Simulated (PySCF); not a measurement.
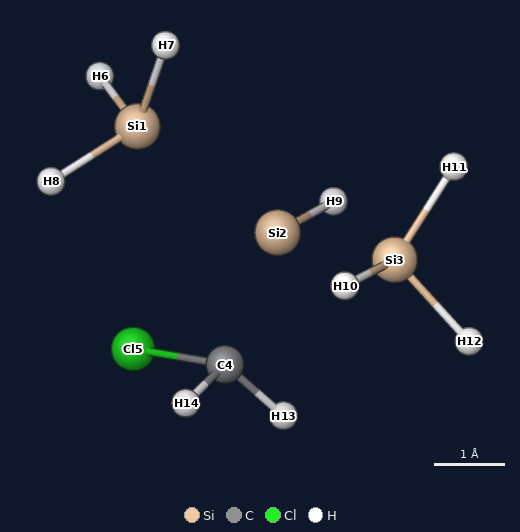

Fig. 1: The structure as given in the input (ball-and-stick view, seen at a tilt; atoms are numbered from 1 in the order of the input). Sticks are drawn by distance; a stretched bond gets none, so the picture shows separate pieces. Bond lengths as drawn: C–Cl 1.97 Å, C–H 1.20 Å and H–Si 1.61 to 1.63 Å.

## CH$_{9}$ClSi$_{3}$: NMR shielding calculation

- system: CH$_{9}$ClSi$_{3}$
- method: GIAO X3LYP/6-311+G(2d,p) NMR shielding, non-relativistic, gas phase (PySCF 2.14.0)

Some settings of this run were made unusual or wrong on purpose. The geometry comes from this level: GFN2-xTB, altered. Figures and captions count atoms from 1; the log counts them from 0 in places.

Log:
```
final grid: 107080 points
cycle   1  E = -1372.0115903164  dE = -7.875e-01  |g| = 3.565e-01  |ddm| = 2.609e+00
cycle   2  E = -1371.9886040263  dE =  2.299e-02  |g| = 4.259e-01  |ddm| = 9.493e-01
cycle   3  E = -1372.0387890933  dE = -5.019e-02  |g| = 1.053e-01  |ddm| = 6.388e-01
cycle   4  E = -1372.0411252394  dE = -2.336e-03  |g| = 4.626e-02  |ddm| = 1.178e-01
cycle   5  E = -1372.0417173329  dE = -5.921e-04  |g| = 7.574e-03  |ddm| = 4.379e-02
cycle   6  E = -1372.0417327415  dE = -1.541e-05  |g| = 1.976e-03  |ddm| = 9.206e-03
cycle   7  E = -1372.0417338486  dE = -1.107e-06  |g| = 3.725e-04  |ddm| = 2.417e-03
cycle   8  E = -1372.0417338902  dE = -4.164e-08  |g| = 8.899e-05  |ddm| = 6.140e-04
cycle   9  E = -1372.0417338928  dE = -2.583e-09  |g| = 1.733e-05  |ddm| = 1.646e-04
cycle  10  E = -1372.0417338929  dE = -1.146e-10  |g| = 3.677e-06  |ddm| = 3.241e-05
converged SCF energy = -1372.0417338929

GIAO shielding tensors (ppm)
atom      isotropic    diamagn.    paramagn.     s11        s22        s33       span
  0 Si     394.214     878.686    -484.472    370.016    391.256    421.371     51.355
  1 Si     326.630     879.383    -552.754    277.719    332.726    369.445     91.726
  2 Si     398.450     878.638    -480.187    376.412    391.414    427.525     51.113
  3 C       93.927     248.484    -154.557     47.064     85.289    149.429    102.364
  4 Cl     713.477    1144.775    -431.298    520.357    537.622   1082.452    562.095
  5 H       25.609      26.467      -0.858     22.910     24.217     29.699      6.789
  6 H       25.955      27.322      -1.367     23.229     24.406     30.229      7.000
  7 H       25.767      27.502      -1.736     23.235     24.563     29.502      6.267
  8 H       25.070      27.917      -2.847     22.878     24.083     28.248      5.370
  9 H       26.018      27.597      -1.579     23.476     24.597     29.983      6.507
 10 H       25.975      26.812      -0.837     23.442     24.124     30.359      6.917
 11 H       25.925      26.676      -0.751     23.281     24.393     30.101      6.820
 12 H       25.334      27.731      -2.396     20.760     25.415     29.828      9.068
 13 H       25.500      28.710      -3.210     21.288     25.370     29.843      8.555
```

This output came from the following input.

Input file:
```
{"job": {"kind": "nmr", "xc": "X3LYP", "basis": "6-311+G(2d,p)", "pop": true, "scf": {"max_cycle": 72}}, "charge": 0, "multiplicity": 1}
Si    -2.204034     0.945399     0.219615
Si     0.051282     0.047375    -0.597812
Si     2.228882     1.082355     0.263982
C      0.112889    -2.012692    -0.106198
Cl    -1.544631    -2.874092    -0.720098
H     -3.405848     0.769586    -0.836675
H     -2.072359     2.525581     0.521584
H     -2.674524     0.244892     1.593186
H      0.091483     0.013003    -2.223195
H      2.242785     1.228430     1.870025
H      2.411378     2.566910    -0.333194
H      3.569586     0.269689    -0.113013
H      1.013364    -2.596317    -0.634976
H      0.179001    -2.210640     1.072387
```

The first line tells a small driver script what to run in PySCF; the rest is the geometry in Å.

Launched with:
```bash
OMP_NUM_THREADS=1 python <driver script> task.json out
```

Outcome:

```csv
quantity,value
outcome,converged
total energy,−1372.041734 hartree
HOMO,−7.79 eV
LUMO,−1.69 eV
dipole moment,2.06 D
"isotropic shielding, Si",326.6 to 398.5 ppm
"isotropic shielding, C",93.9 ppm
"isotropic shielding, Cl",713.5 ppm
"isotropic shielding, H",25.1 to 26.0 ppm
hardware,"1 CPU thread, shared host"
wall time,28 s
peak memory,0.91 GiB
```

What went wrong:

Some settings of this run were drawn to be unusual or wrong. It converged; results that depend on the unusual settings are not reference values.

Hardware: one thread of Arm Neoverse V1. The machine was shared with other jobs.
